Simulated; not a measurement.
**MoSe: magnetic states**

This session on MoSe sets out to relax the cell, then find which magnetic order is lowest, then follow the energy without spin against volume.

Program: an electronic-structure code. Level of theory: DFT PBEsol, scalar-relativistic, plane waves, PAW. These are calculated values, not measurements.

## (1) Starting point

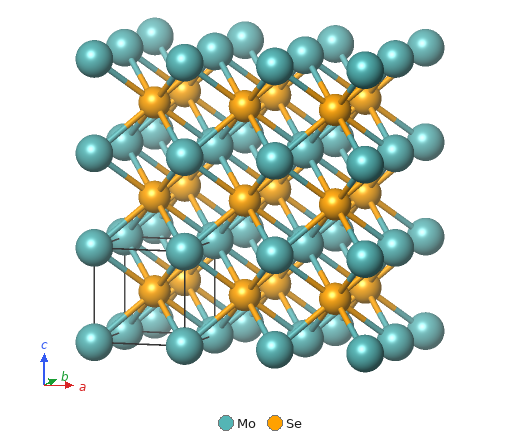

Start, viewed slightly off an axis; molybdenum teal, selenium orange. 3×2×3 cells are drawn. Atoms on the faces are drawn again on the opposite ones.

Coordinates:

```
CELL_PARAMETERS angstrom
3.13483 0.00000 0.00000
0.00000 3.13483 0.00000
0.00000 0.00000 3.13483
ATOMIC_POSITIONS crystal
Mo 0.00000 0.00000 0.00000
Se 0.50000 0.50000 0.50000
```

The structure is invented: a known structure type filled with these elements, not a reported compound.

## (2) Quick check of gap, pressure and forces

input.yaml

```yaml
crystal:
  lattice:
    - [3.1348264954, 0.0, 0.0]
    - [0.0, 3.1348264954, 0.0]
    - [0.0, 0.0, 3.1348264954]
  atoms:
    - { symbol: Mo, position: [0.0, 0.0, 0.0], spin: 2.0 }
    - { symbol: Se, position: [0.5, 0.5, 0.5] }
basis:
  ecutwfc: 420
kpoints:
  mp_grid: { grid: [6, 6, 6] }
hamiltonian:
  xc: pbesol
scf:
  occupations: { method: gaussian, width: 0.1 }
  lower_state_search: "off"
output:
  forces: true
  stress: true
  eigenvalues: true
  populations: true
magnetization:
  spin_polarized: true
```

Run with:

```sh
$ dft run input.yaml --threads 1 --pin off --max-ram 2560MiB --backend cpu --events-out ev --progress --plain --runs-dir out
```

Standard output (excerpt; [...] marks lines left out):

```text
Warning: RAYON_NUM_THREADS=1 ignored (pool sized by the plan → 1); use --threads N
[...]
Pseudopotentials: kind: paw
Pseudopotential: Mo, paw, valence charge 14, recommended cutoff 420 eV (normal), Mo.paw
Pseudopotential: Se, paw, valence charge 16, recommended cutoff 420 eV (normal), Se.paw
Functional definition: PBEsol
[...]
Crystal: 2 atoms, lattice volume = 30.806 Å³
Basis set: ecut = 420 eV, 619 PW (Γ), exchange–correlation on 48×48×48 points (8 copies of the dense FFT grid, shifted against one another)
Bands: 20, of which v1, the nominal top of the filled ones, is band 15 counted from 1 (14 counted from 0)
Symmetry: 48 space group operations
Space group: Pm-3m (ITA 221), of the structure as read, at distance tolerance 3.1e-5 Å
Magnetic group: BNS 221.92 (UNI 1594), of the structure as read, at distance tolerance 3.1e-5 Å
k-points: 20 of 216
[...]
WARN: the starting moments were not kept: the SCF closed with an absolute magnetisation of 3.2e-6 μB, where they sum to 2 μB in size (1 site). That is at most 0.1 of that sum. Measured as dr2_m measures the in/out step, that magnetisation stands 2.8e-12 eV from none, at or under the [...]
Spin contamination: 0.0000 ħ² per cell (⟨S²⟩ above its minimum at these occupations)
Per-site moments (μB) at R_I (Å): [(-2.4682942071326365e-6, 1.1198712448575885), (2.3439386568157955e-7, 1.1198712448575885)]
Free energy (F): -10321.708356 eV
[...]
E sigma→0 (E₀):  -10321.704883 eV
Entropy (-TS):   -0.006945 eV (-3.472 meV/atom)
Fermi energy:    19.229457 eV
[...]
--- Forces (eV/Å), atoms counted from 1 ---
  atom   1  Mo    -0.00000000     0.00000000    -0.00000000
  atom   2  Se    -0.00000000    -0.00000000    -0.00000000
[...]
--- Stress (GPa, compression-positive) ---
       -5.269725       0.000000       0.000000
       -0.000000      -5.269725       0.000000
        0.000000       0.000000      -5.269725
  P = ⅓ Tr σ = -5.2697 GPa (-52.697 kbar)
--- Band table (eV; the first three rows and the last of 40) ---
[... band rows left out ...]
[...]
--- Löwdin populations: 2 sites ---
  site symbol       q [e]    m [muB]
     0     Mo     13.9773    -0.0000
     1     Se     15.8488     0.0000
  spilling = 0.005796 (of n_electrons = 30.000000)
```

Run time: 7.5 s. Hardware: 1 thread of Intel Xeon Platinum 8259CL at 2.50GHz (Skylake/Cascade Lake), shared host; peak memory 0.36 GiB.

Per atom:

```tsv
atom	Löwdin electrons
Mo1	13.98
Se2	15.85
```

The Löwdin counts miss 0.17 of the 30 electrons, which the atomic orbitals do not span, so they are no charges.

The probe gives pressure -5.3 GPa, largest force 0.00 eV/Å, gap on this mesh none (metal). By this gap the next run takes a mesh of 14×14×14.

[end of part 1 of 3]
